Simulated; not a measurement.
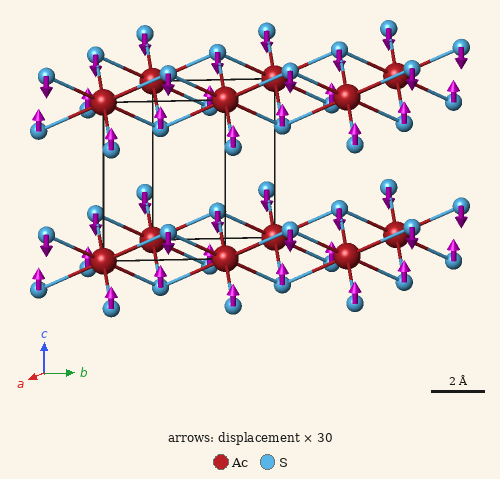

This is a relaxation of crystalline AcS$_{2}$ (built on the CdI2 type). The starting structure is drawn; purple arrows show the displacements (the part carried along by the change of the cell is left out), magnified 30 times.

A ball-and-stick model of the cell of the calculation, repeated 1 × 2 × 1 with one cell outlined, seen slightly off an axis.

Case: volume × 1.040.

The calculation used DFT PBEsol, scalar-relativistic, plane waves, PAW.

Input file:
```yaml
crystal:
  lattice:
    - [4.6349228743, 0.0, 0.0]
    - [-2.3174614371, 4.0139609537, 0.0]
    - [0.0, 0.0, 6.1121030983]
  atoms:
    - { symbol: Ac, position: [0.0, 0.0, 0.0] }
    - { symbol: S, position: [0.3333333333, 0.6666666667, 0.214452526] }
    - { symbol: S, position: [0.6666666667, 0.3333333333, 0.785547474] }
basis:
  ecutwfc: 600
  ecutrho_ratio: 5
kpoints:
  mp_grid: { grid: [8, 8, 4] }
hamiltonian:
  xc: pbesol
scf:
  occupations: { method: gaussian, width: 0.05 }
output:
  forces: true
  stress: true
  eigenvalues: true
  write_density: true
  write_potential: true
  elf: true
  volumetric_format: npy
relax:
  f_tol: 0.01
  max_steps: 40
  cell: { stress_tol: 0.1, fix: [volume] }
```

Command:
```bash
dft run input.yaml --threads 4 --pin off --max-ram 4096MiB --backend cpu --events-out ev --progress --plain --runs-dir out
```

### What happened in the run?

After 3 accepted moves (4 points after the start) the energy has fallen by 2.6 meV per atom. Largest force component: 0.1 eV/Å at the start, 0.00011 eV/Å at the end. The pressure goes from −1.95 to −0.94 GPa. At 1 point the geometry stayed and the basis and grid were re-selected for the new cell (energy shift of less than 0.05 meV per atom at most each time). The largest moves relative to the cell, 0.029 Å, are those of S2 and S3. S3 goes along +c. Ac stays in place. The drawn cell changes at constant volume: a = b 4.635 → 4.589 Å (−1.0 %), c 6.112 → 6.236 Å (+2.0 %). Some distances before and after: Ac1–S2 2.980 → 2.955 Å. The space group stays P-3m1 (No. 164). The run took roughly 50 core-seconds on a shared host.
